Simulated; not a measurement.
Single-point calculation, with input and output: C2H3FSi

The run: single-point calculation of C2H3FSi. Method and program: B2PLYP/def2-SVP, RKS.

The geometry was optimised with B3LYP/def2-SVP.

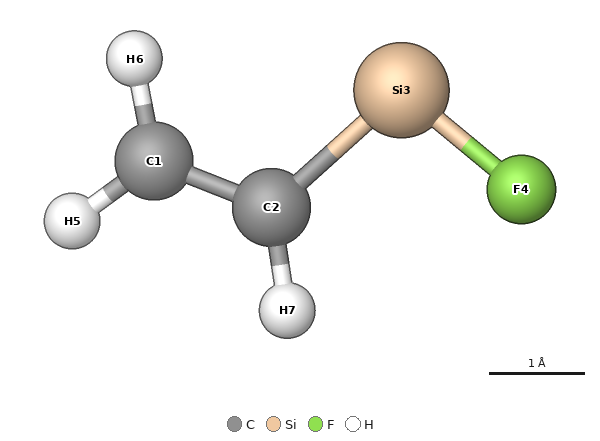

**Figure 1.** The structure as given in the input (ball-and-stick view, seen at a tilt; atoms are numbered from 1 in the order of the input).

**Input**
```yaml
crystal:
  periodic: [false, false, false]
  atoms:
    - symbol: C
      position_ang: [-0.722421, 1.164726, -0.970083]
    - symbol: C
      position_ang: [-0.733804, -0.177449, -0.858299]
    - symbol: Si
      position_ang: [0.612372, -0.980157, 0.198403]
    - symbol: F
      position_ang: [0.181345, -2.561541, 0.027981]
    - symbol: H
      position_ang: [-1.458380, 1.726287, -1.558688]
    - symbol: H
      position_ang: [0.041532, 1.773104, -0.465554]
    - symbol: H
      position_ang: [-1.515145, -0.749569, -1.378461]
basis:
  gaussian:
    orbitals: def2-SVP
correlation:
  frozen_orbitals: {C: 1, F: 1, H: 0, Si: 5}
hamiltonian:
  xc: {name: B2PLYP}
```

Hardware: 1 thread of Arm Neoverse V1, 24 GiB of memory available, shared host.

Launched with:
```bash
dft run molecule.yaml --threads 1 --pin off --max-ram 3480MiB --events-out events.jsonl --progress --plain --runs-dir runs
```

**Output**
```
Functional definition: B2PLYP
  name "B2PLYP"
  parameter a = 0.53
  parameter c = 0.27
  exchange = (1 - a)*b88_x + a*exact_x
  correlation = (1 - c)*lyp_c + c*(mp2_os + mp2_ss)
743 factors; integrals over basis functions are off by at most 1.4e-3 eV
mean field evaluation 1: about -12694.2585 eV, gradient 4.0e1 eV
mean field evaluation 2: about -12694.5040 eV, gradient 4.0e1 eV
mean field evaluation 4: about -12698.1107 eV, gradient 3.5e0 eV
mean field evaluation 8: about -12698.1439 eV, gradient 1.4e-1 eV
mean field evaluation 16: about -12698.1439 eV, gradient 4.4e-5 eV
mean field -12698.14388107 eV, -466.6481805182 hartree, gradient 7.7e-6 eV, S^2 0.000000; 0 other end points of the search recorded, 0 dependent functions left out
8 core orbitals not correlated: weight in the atoms' cores, before any rotation towards them, 1.000 or more for the frozen orbitals, at most 0.000 for the correlated occupied ones
reference -12698.14401612 eV, -466.6481854812 hartree; 11, 11 occupied and 56, 56 virtual orbitals, 743 factors
second order -17.60707864 eV of doubles, -0.00000000 eV of singles
Total energy: -12702.89792735 eV, -466.8228884967 hartree
```

**Key numbers**

```json
{"quantity": "outcome", "value": "converged"}
{"quantity": "total energy", "value": "−466.822888 hartree"}
{"quantity": "SCF energy", "value": "−466.648185 hartree"}
{"quantity": "basis functions", "value": "75"}
{"quantity": "SCF solution under orbital rotations", "value": "stable"}
{"quantity": "wall time", "value": "3.3 s"}
{"quantity": "peak memory", "value": "0.12 GiB"}
```
